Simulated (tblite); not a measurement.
## C5H14B2FN: geometry relaxation

C5H14B2FN, computed with GFN2-xTB geometry optimisation, gas phase (tblite 0.8.0).

It belongs to a series of runs on one base structure; here: H on C replaced by iPr.

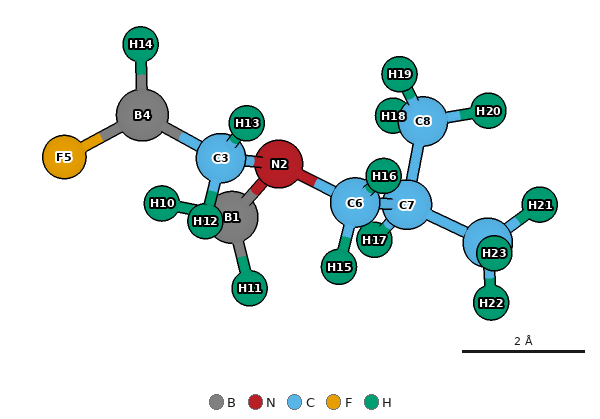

*The input geometry (ball-and-stick view, seen at a tilt; atoms are numbered from 1 in the order of the input).*

**Input file**
```
{"job": {"kind": "relax", "xc": "GFN2-xTB", "basis": "xTB"}, "charge": 0, "multiplicity": 1}
B      1.318800    -0.395100     1.211900
N      0.842300     0.241500    -0.126600
C      2.012300     0.086900    -0.982600
B      3.185800     0.894400    -0.286100
F      4.383600     0.220200     0.196900
C     -0.338000    -0.444200    -0.626400
C     -1.438000    -0.199800     0.372800
C     -1.736100     1.259900     0.559100
C     -2.691300    -0.876000    -0.130600
H      2.439700    -0.167200     1.492300
H      0.983600    -1.544300     1.331000
H      2.279800    -1.005000    -1.049400
H      1.815600     0.464700    -2.005100
H      3.243600     2.065400    -0.359100
H     -0.091700    -1.526400    -0.554000
H     -0.581800    -0.202500    -1.646000
H     -1.118800    -0.596600     1.362000
H     -1.466200     1.566000     1.598300
H     -1.167400     1.864400    -0.170900
H     -2.817600     1.487300     0.473400
H     -3.575300    -0.167100    -0.065900
H     -2.912500    -1.722200     0.549900
H     -2.575200    -1.277300    -1.134700
```

The first line tells a small driver script what to run in tblite; the rest is the geometry in Å.

Command:
```bash
OMP_NUM_THREADS=1 python <driver script> task.json out
```

**The program's output**
```
step      E/eV     max force
  0    -760.75683    3.286
  1    -761.35358    1.814
  2    -761.57634    2.938
  3    -761.71623    0.891
  4    -761.85453    0.777
  5    -761.98648    1.059
  6    -762.09926    0.959
  7    -762.21209    1.164
  8    -762.31740    1.088
  9    -762.42077    0.830
 10    -762.49653    0.661
 11    -762.56659    0.710
 12    -762.62611    0.561
 13    -762.67386    0.535
 14    -762.71126    0.464
 15    -762.74394    0.427
 16    -762.77507    0.371
 17    -762.80511    0.424
 18    -762.83286    0.426
 19    -762.85650    0.375
 20    -762.87532    0.301
 21    -762.89006    0.323
 22    -762.90336    0.360
 23    -762.91726    0.356
 24    -762.93575    0.277
 25    -762.94623    0.248
 26    -762.95831    0.196
 27    -762.96777    0.206
 28    -762.97794    0.220
 29    -762.98888    0.207
 30    -763.00061    0.215
 31    -763.01153    0.219
 32    -763.02195    0.233
 33    -763.03201    0.236
 34    -763.04128    0.228
 35    -763.04956    0.206
 36    -763.05879    0.318
 37    -763.07050    0.295
 38    -763.08524    0.321
 39    -763.09597    0.251
 40    -763.10674    0.245
 41    -763.11617    0.273
 42    -763.12548    0.217
 43    -763.13300    0.182
 44    -763.13840    0.227
 45    -763.14313    0.169
 46    -763.14850    0.162
 47    -763.15407    0.221
 48    -763.16177    0.282
 49    -763.16949    0.246
 50    -763.17715    0.211
 51    -763.18401    0.218
 52    -763.19261    0.298
 53    -763.20482    0.425
 54    -763.21782    0.417
 55    -763.22254    0.394
 56    -763.23613    0.183
 57    -763.24202    0.183
 58    -763.24997    0.289
 59    -763.25521    0.229
 60    -763.25839    0.106
 61    -763.25968    0.087
 62    -763.26055    0.075
 63    -763.26160    0.082
 64    -763.26274    0.063
 65    -763.26379    0.081
 66    -763.26461    0.069
 67    -763.26530    0.072
 68    -763.26591    0.065
 69    -763.26646    0.047
 70    -763.26696    0.061
 71    -763.26744    0.048
 72    -763.26793    0.056
 73    -763.26841    0.048
 74    -763.26881    0.042
 75    -763.26918    0.048
 76    -763.26962    0.049
 77    -763.27021    0.051
 78    -763.27091    0.051
 79    -763.27160    0.050
 80    -763.27221    0.047
 81    -763.27281    0.045
 82    -763.27348    0.059
 83    -763.27408    0.049
 84    -763.27450    0.041
 85    -763.27481    0.044
 86    -763.27515    0.044
 87    -763.27558    0.047
 88    -763.27603    0.045
 89    -763.27641    0.046
 90    -763.27674    0.046
 91    -763.27709    0.041
 92    -763.27751    0.042
 93    -763.27796    0.059
 94    -763.27834    0.045
 95    -763.27862    0.036
 96    -763.27882    0.030
 97    -763.27897    0.022
 98    -763.27911    0.028
 99    -763.27924    0.033
100    -763.27942    0.037
101    -763.27964    0.037
102    -763.27989    0.042
103    -763.28013    0.041
104    -763.28036    0.038
105    -763.28058    0.032
106    -763.28083    0.034
107    -763.28112    0.039
108    -763.28150    0.038
109    -763.28204    0.049
110    -763.28280    0.064
111    -763.28386    0.074
112    -763.28528    0.089
113    -763.28726    0.130
114    -763.29013    0.154
115    -763.29250    0.180
116    -763.29602    0.164
117    -763.29903    0.107
118    -763.30143    0.107
119    -763.30270    0.091
120    -763.30406    0.064
121    -763.30541    0.079
122    -763.30598    0.058
123    -763.30660    0.069
124    -763.30710    0.050
125    -763.30764    0.050
126    -763.30817    0.054
127    -763.30886    0.058
128    -763.30951    0.062
129    -763.31020    0.071
130    -763.31092    0.064
131    -763.31160    0.076
132    -763.31224    0.061
133    -763.31291    0.060
134    -763.31361    0.050
135    -763.31427    0.056
136    -763.31476    0.044
137    -763.31509    0.037
138    -763.31541    0.032
139    -763.31570    0.030
140    -763.31593    0.036
141    -763.31613    0.031
142    -763.31632    0.030
143    -763.31653    0.032
144    -763.31677    0.037
145    -763.31700    0.033
146    -763.31723    0.029
147    -763.31743    0.026
148    -763.31761    0.027
149    -763.31778    0.024
150    -763.31791    0.023
151    -763.31802    0.017
152    -763.31810    0.016
153    -763.31816    0.017
154    -763.31822    0.015
155    -763.31829    0.016
156    -763.31836    0.018
157    -763.31843    0.023
158    -763.31851    0.025
159    -763.31860    0.020
160    -763.31872    0.025
161    -763.31885    0.024
162    -763.31898    0.021
163    -763.31909    0.021
164    -763.31924    0.024
165    -763.31945    0.037
166    -763.31975    0.049
167    -763.32013    0.058
168    -763.32054    0.052
169    -763.32099    0.046
170    -763.32143    0.059
171    -763.32182    0.038
172    -763.32209    0.042
173    -763.32232    0.053
174    -763.32249    0.032
175    -763.32264    0.025
176    -763.32275    0.019
177    -763.32285    0.021
178    -763.32296    0.032
179    -763.32306    0.032
180    -763.32314    0.022
181    -763.32321    0.017
182    -763.32328    0.016
183    -763.32335    0.022
184    -763.32341    0.020
185    -763.32346    0.025
186    -763.32352    0.018
187    -763.32358    0.019
188    -763.32368    0.026
189    -763.32377    0.023
190    -763.32390    0.024
191    -763.32405    0.029
192    -763.32423    0.031
193    -763.32441    0.027
194    -763.32459    0.024
195    -763.32474    0.036
196    -763.32486    0.026
197    -763.32497    0.026
198    -763.32503    0.014
199    -763.32506    0.012
200    -763.32508    0.012
201    -763.32511    0.014
202    -763.32513    0.013
203    -763.32514    0.008
```

**Trajectory as extended XYZ (Å, eV, eV/Å), 4 of the 204 frames kept, from step=0 to step=203**
```
23
Properties=species:S:1:pos:R:3:forces:R:3 step=0 energy=-760.75683
B     1.3188   -0.3951    1.2119    0.0420  -0.3000  -2.7730
N     0.8423    0.2415   -0.1266    0.9760  -1.2400   2.1970
C     2.0123    0.0869   -0.9826    0.7920  -0.3490  -0.2240
B     3.1858    0.8944   -0.2861    2.7300  -1.0510   0.3630
F     4.3836    0.2202    0.1969   -2.6420   1.5360  -1.2080
C    -0.3380   -0.4442   -0.6264    1.0770  -0.8950   1.1260
C    -1.4380   -0.1998    0.3728   -0.6370  -0.0530   0.1050
C    -1.7361    1.2599    0.5591    0.0690   1.7430   0.7970
C    -2.6913   -0.8760   -0.1306   -1.6050  -0.7130   0.9060
H     2.4397   -0.1672    1.4923   -0.5750   0.5560   0.5120
H     0.9836   -1.5443    1.3310   -0.2280   0.8150   0.6380
H     2.2798   -1.0050   -1.0494   -0.2180   0.5980  -0.3520
H     1.8156    0.4647   -2.0051   -0.1020  -0.1590   0.4020
H     3.2436    2.0654   -0.3591    0.1000  -0.1980   0.3950
H    -0.0917   -1.5264   -0.5540   -0.4070  -0.0040  -0.6280
H    -0.5818   -0.2025   -1.6460   -0.0940   0.4570  -0.2850
H    -1.1188   -0.5966    1.3620   -0.2010  -0.0260  -0.6520
H    -1.4662    1.5660    1.5983    0.0330   0.0860  -0.8720
H    -1.1674    1.8644   -0.1709   -0.3930  -0.1300   0.5310
H    -2.8176    1.4873    0.4734    0.7130  -0.0040  -0.1290
H    -3.5753   -0.1671   -0.0659    0.9330  -1.1050  -0.3650
H    -2.9125   -1.7222    0.5499   -0.1730   0.2540  -0.5480
H    -2.5752   -1.2773   -1.1347   -0.1910   0.1830   0.0650
23
Properties=species:S:1:pos:R:3:forces:R:3 step=68 energy=-763.26591
B     1.4225   -0.3959    1.4179   -0.0100  -0.0350   0.0060
N     1.0137   -0.3238    0.1058   -0.0100   0.0200  -0.0310
C     1.9333    0.1233   -0.9323    0.0300   0.0190  -0.0080
B     3.2078    0.8803   -0.3284   -0.0450   0.0350   0.0310
F     4.4066    0.3828   -0.5440   -0.0380  -0.0090   0.0190
C    -0.2643   -0.8013   -0.4066   -0.0240   0.0040   0.0020
C    -1.4952   -0.2907    0.3569   -0.0170   0.0190   0.0020
C    -1.5342    1.2340    0.3871    0.0160   0.0240   0.0100
C    -2.7614   -0.8317   -0.3046   -0.0040  -0.0160  -0.0190
H     2.5232   -0.0435    1.6483    0.0130   0.0120   0.0140
H     0.7158   -0.8090    2.2537    0.0110   0.0060   0.0030
H     2.2378   -0.7440   -1.5336   -0.0070  -0.0030  -0.0230
H     1.4003    0.8058   -1.6096    0.0190  -0.0020   0.0010
H     3.1614    1.9371    0.1823   -0.0090  -0.0260  -0.0130
H    -0.2702   -1.8990   -0.3934   -0.0220  -0.0010   0.0110
H    -0.3635   -0.4863   -1.4507    0.0070  -0.0010   0.0080
H    -1.4543   -0.6566    1.3856    0.0340  -0.0200  -0.0130
H    -0.6704    1.6289    0.9153    0.0470  -0.0090  -0.0240
H    -1.5406    1.6351   -0.6250    0.0000   0.0070   0.0120
H    -2.4319    1.5755    0.8978    0.0000   0.0040  -0.0110
H    -3.6372   -0.5654    0.2817   -0.0040   0.0040  -0.0010
H    -2.7237   -1.9147   -0.3914    0.0000  -0.0250   0.0200
H    -2.8803   -0.4138   -1.3028    0.0130  -0.0040   0.0050
23
Properties=species:S:1:pos:R:3:forces:R:3 step=135 energy=-763.31427
B     1.5392   -0.7945    1.3381    0.0190   0.0040  -0.0140
N     1.0317   -0.4778    0.0988   -0.0130  -0.0220   0.0040
C     1.7929    0.3137   -0.8600    0.0020  -0.0410   0.0060
B     3.0265    1.0360   -0.1436    0.0050   0.0010  -0.0320
F     4.2527    0.7026   -0.4823   -0.0070  -0.0200  -0.0040
C    -0.2683   -0.9340   -0.3672   -0.0370   0.0200  -0.0010
C    -1.4377   -0.2067    0.3164   -0.0030   0.0230   0.0060
C    -1.3898    1.2984    0.0650   -0.0080   0.0040   0.0150
C    -2.7627   -0.7895   -0.1695    0.0140   0.0210   0.0230
H     2.6119   -0.3885    1.6095   -0.0090   0.0000  -0.0260
H     0.9158   -1.4567    2.0742    0.0130  -0.0160   0.0270
H     2.1215   -0.3445   -1.6764    0.0240   0.0140   0.0070
H     1.1359    1.0686   -1.3103    0.0000  -0.0150   0.0030
H     2.9157    1.9488    0.5826   -0.0250   0.0330   0.0370
H    -0.3690   -2.0054   -0.1624    0.0330   0.0250  -0.0020
H    -0.3393   -0.7914   -1.4495    0.0150   0.0060   0.0000
H    -1.3477   -0.3761    1.3946   -0.0030   0.0020  -0.0210
H    -0.4613    1.7195    0.4452   -0.0110  -0.0130  -0.0290
H    -1.4728    1.5139   -0.9994    0.0180  -0.0030   0.0170
H    -2.2171    1.7879    0.5753    0.0050   0.0010  -0.0130
H    -3.5935   -0.2676    0.2982   -0.0300  -0.0120  -0.0050
H    -2.8345   -1.8445    0.0816   -0.0020  -0.0220  -0.0070
H    -2.8547   -0.6854   -1.2489   -0.0010   0.0130   0.0070
23
Properties=species:S:1:pos:R:3:forces:R:3 step=203 energy=-763.32514
B     1.5779   -0.9680    1.2836    0.0000   0.0050  -0.0030
N     1.0453   -0.5722    0.0762   -0.0010   0.0010   0.0030
C     1.8195    0.2422   -0.8533    0.0040   0.0000   0.0010
B     2.8611    1.1641   -0.0774    0.0010   0.0030   0.0000
F     4.1214    1.1734   -0.4524   -0.0080  -0.0010   0.0000
C    -0.2819   -0.9582   -0.3724   -0.0030   0.0010   0.0010
C    -1.4040   -0.1589    0.3125   -0.0040  -0.0030   0.0020
C    -1.3223    1.3285   -0.0200    0.0010  -0.0050   0.0020
C    -2.7631   -0.7245   -0.0934   -0.0010  -0.0010   0.0010
H     2.6702   -0.6137    1.5399    0.0020  -0.0010   0.0010
H     0.9557   -1.6472    2.0061    0.0010  -0.0040   0.0040
H     2.3160   -0.4151   -1.5801   -0.0020  -0.0020  -0.0030
H     1.1408    0.8812   -1.4306    0.0000   0.0010   0.0010
H     2.5555    1.9177    0.7685   -0.0020   0.0010  -0.0020
H    -0.4335   -2.0180   -0.1464    0.0010   0.0010  -0.0040
H    -0.3547   -0.8311   -1.4567    0.0020  -0.0050   0.0000
H    -1.2769   -0.2783    1.3932    0.0010   0.0000  -0.0010
H    -0.3709    1.7410    0.3062    0.0030   0.0030   0.0040
H    -1.4291    1.4884   -1.0918    0.0010   0.0000   0.0010
H    -2.1202    1.8695    0.4842    0.0020   0.0000  -0.0040
H    -3.5634   -0.1879    0.4106    0.0020   0.0030  -0.0060
H    -2.8378   -1.7766    0.1714    0.0010   0.0010  -0.0030
H    -2.9103   -0.6294   -1.1676    0.0000   0.0020   0.0060
```

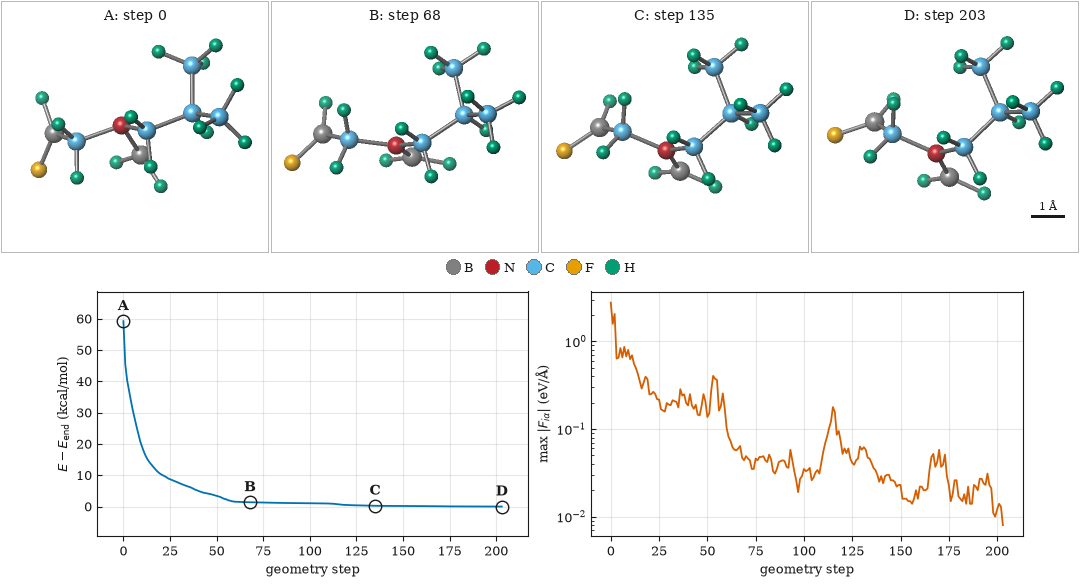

*Frames of the relaxation (ball-and-stick view, seen at a tilt) above the curves, on which the letters mark them (steps are counted from 0).*

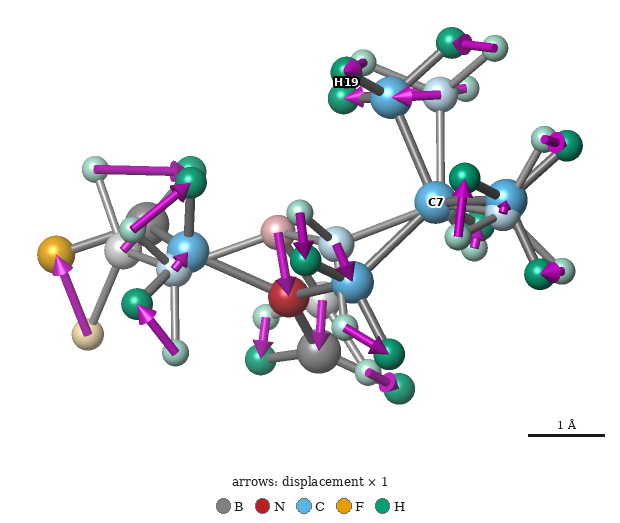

*Start (faint) and end (solid) with the displacements as pink arrows, at true length (ball-and-stick view, seen at a tilt). The two geometries are laid on each other by the best rigid fit.*

Over 203 geometry steps the energy falls by 59.2 kcal/mol. The largest force component goes from 2.8 to 0.008 eV/Å. The atom that moves furthest after the best rigid fit is H18 (1.66 Å). By element the largest moves are H 1.66 Å, F 1.19 Å, N 0.86 Å, B 0.68 Å, C 0.67 Å. Among the contacts that change: B1–N2 1.557 → 1.378 Å, B4–F5 1.457 → 1.315 Å, C9–H21 1.135 → 1.087 Å, C6–C7 1.506 → 1.539 Å. Among the angles that change: B1–N2–C3 102.5° → 120.9°, B1–N2–C6 110.6° → 123.2°, N2–B1–H11 113.0° → 120.1°. (Atoms are counted from 1 in the order of the input.)

**Results in brief**

| quantity | value |
| --- | --- |
| outcome | converged |
| total energy | −763.3251 eV |
| hardware | 1 CPU thread, shared host |
| wall time | 2.7 s |
| peak memory | 0.18 GiB |

Hardware used: one thread of Arm Neoverse N1. The machine was shared with other jobs.
